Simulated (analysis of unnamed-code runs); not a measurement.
# Configuration coordinates: V_B–O_N in BN

A pair of a B vacancy and O on an N site (V_B–O_N) in BN (F4̄3m), neutral, in a supercell of 64 atoms. The excited state was held by fixing the occupations (ΔSCF, HSE06). Points are runs on the straight line between the two relaxed structures, lines harmonic fits. The two panels have one scale, with a break between them.

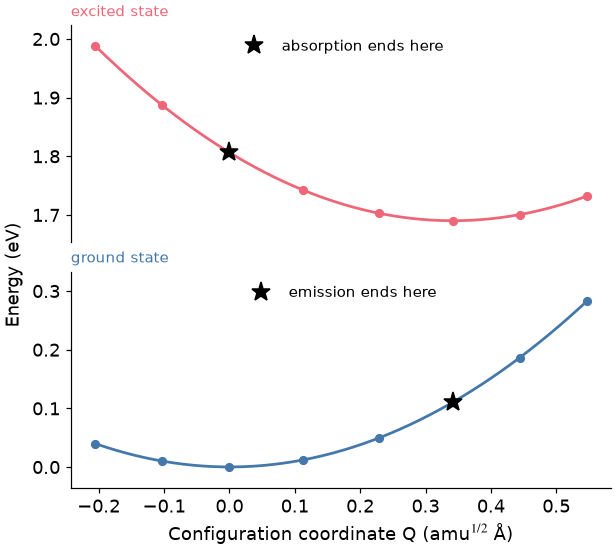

The two minima lie 0.34 amu¹ᐟ² Å apart, and the upper one is 1.69 eV higher. Absorption, straight up from the ground state's minimum, takes 1.81 eV and emission gives back 1.58 eV, so the Stokes shift is 0.23 eV. The zero-phonon line between the minima is at 1.69 eV. The curvatures amount to vibrations of 89 meV below and 91 meV above; with the relaxation energies of 0.11 and 0.12 eV this gives Huang–Rhys factors of 1.2 and 1.3. The diagram follows a single effective mode.

Unless a measurement is named, the values are calculated.

Wall times in the study that this comes from, which may hold more runs than are used here, all on 4 threads of Arm Neoverse V1, shared host:

| run | level | formula | atoms | k-mesh | cutoff | runs | wall time |
| --- | --- | --- | --- | --- | --- | --- | --- |
| relaxation of atoms | HSE06, spin-polarised | B31N31O | 63 | 1×1×1 | 420 eV | 1 | 4.4 min |
| write-host-input (post-processing) | HSE06 | BN | 2 | – | – | 2 | 1.2 to 1.4 s each |
| SCF | HSE06 | BN | 8 | 2×2×2 | 420 eV | 1 | 1.5 s |
| SCF and fields at the nuclei, from a saved state | HSE06, spin-polarised | B31N31O | 63 | 1×1×1 | 420 eV | 1 | 70 s |
| SCF and bands | HSE06 | BN | 8 | 2×2×2 | 420 eV | 1 | 33 s |
| place-levels (post-processing) | HSE06 | B31N31O | 63 | – | – | 1 | 0.1 s |
| SCF, from a saved state | HSE06, spin-polarised | B31N31O | 63 | 1×1×1 | 420 eV | 18 | 35 s to 2.6 min each |
| relaxation of atoms, from a saved state | HSE06, spin-polarised | B31N31O | 63 | 1×1×1 | 420 eV | 1 | 3.3 min |

Each time is that of one step. Some steps read the files of earlier runs, which need not all be listed here.
